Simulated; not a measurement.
# LaTe: what the fields show

Input

```
crystal:
  lattice:
    - [0.0, 3.2110005518, 3.2110005518]
    - [3.2110005518, 0.0, 3.2110005518]
    - [3.2110005518, 3.2110005518, 0.0]
  atoms:
    - { symbol: La, position: [0.5, 0.5, 0.5] }
    - { symbol: Te, position: [0.0, 0.0, 0.0] }
basis:
  ecutwfc: 420
  ecutrho_ratio: 4
kpoints:
  mp_grid: { grid: [8, 8, 8] }
  band_path:
    path:
      - [[0.0, 0.0, 0.0], [0.5, 0.0, 0.5], [0.625, 0.25, 0.625]]
      - [[0.375, 0.375, 0.75], [0.0, 0.0, 0.0], [0.5, 0.5, 0.5], [0.5, 0.25, 0.75], [0.5, 0.0, 0.5]]
    npoints: 10
hamiltonian:
  xc: pbe
scf:
  occupations: { method: gaussian, width: 0.05 }
output:
  forces: true
  stress: true
  eigenvalues: true
  populations: true
  hubbard: { sites: [{ species: La, l: f }] }
  eigenstates:
    nscf_kmesh: { grid: [14, 14, 14] }
    de_dk: true
    e_range: [-2.5, 2.5]
  write_density: true
  write_potential: true
  elf: true
  volumetric_format: npy
magnetization:
  noncollinear: true
  spin_orbit: true
```

Launched as:

```sh
dft run input.yaml --threads 4 --pin off --max-ram 9216MiB --backend cpu --events-out ev --progress --plain --runs-dir out
```

Below, planes, directions and counts refer to the conventional cell (a = 6.42 Å, b = 6.42 Å, c = 6.42 Å, α = 90.00°, β = 90.00°, γ = 90.00°).

Space group Fm-3m; started from the rocksalt prototype.

All numbers below come from DFT PBE, spin-orbit coupling, plane waves, PAW.

The density is the valence pseudo-density of a PAW calculation; it isn't the true density close to the nuclei.

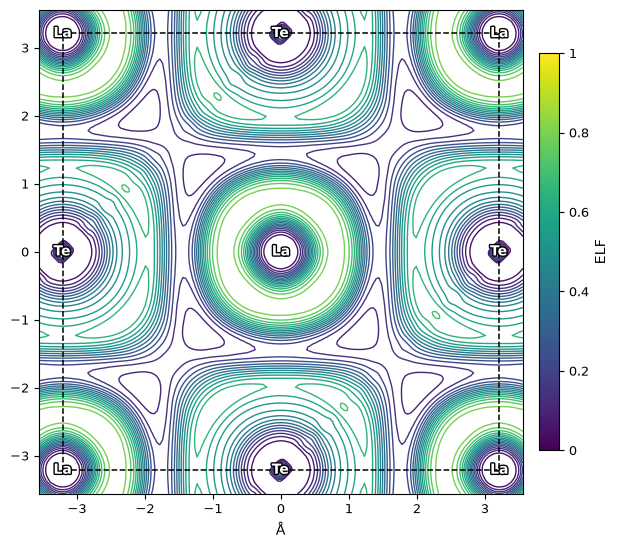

Figure 1. ELF on the (001) plane of the conventional cell.

Q: Read the bonding off the picture.

A: The plane passes through La and Te nuclei.
La–Te (3.21 Å): the ELF peaks at about 0.65 in the valence shell of Te, 1.2 Å from its nucleus, and drops to about 0.15 between the two atoms.
The features right at La lie inside the PAW spheres, where the map follows smoothed inner orbitals and isn't to be read closely.

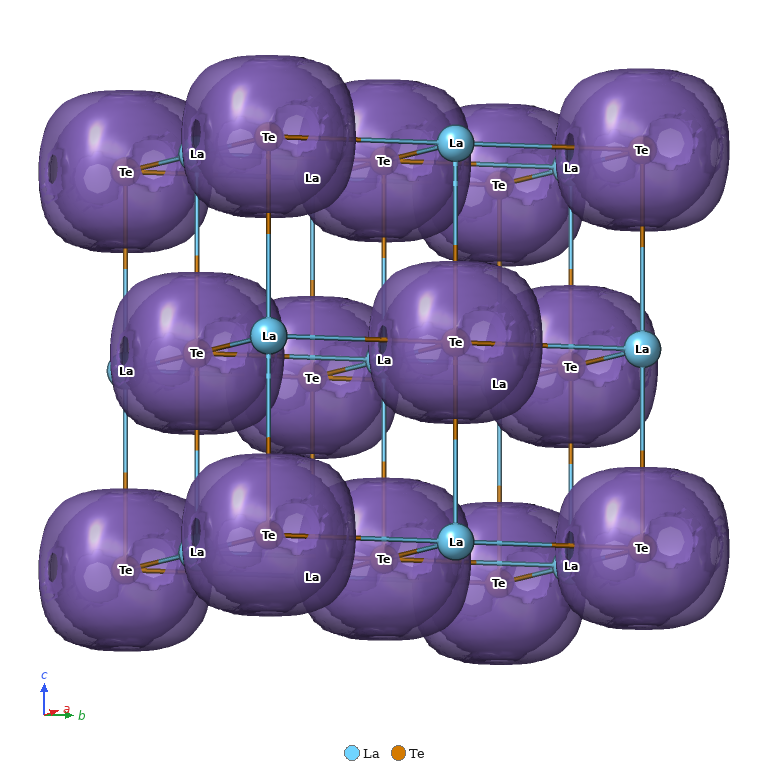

Figure 2. Isosurface of the ELF at 0.65 (purple), seen at an oblique angle. Core shells and regions of very low density are left out. Sticks mark near contacts.

Q: Where are the electrons localised?

A: At this value the surface marks out four regions wrapped around Te (the valence shell of each), counted in one cell of 8 atoms. Any copies at cell faces, edges or corners count once.

Q: Does the calculation make it a metal, or give it a gap?

A: It is metallic or semimetallic at this level of theory: no gap opens.

The PBE single point with spin-orbit coupling behind this (2 atoms in its input) needed 37 s (wall time) on 4 threads of AMD EPYC (Zen 3), with a peak memory of 0.74 GiB. The host was shared, and the program was a development build.
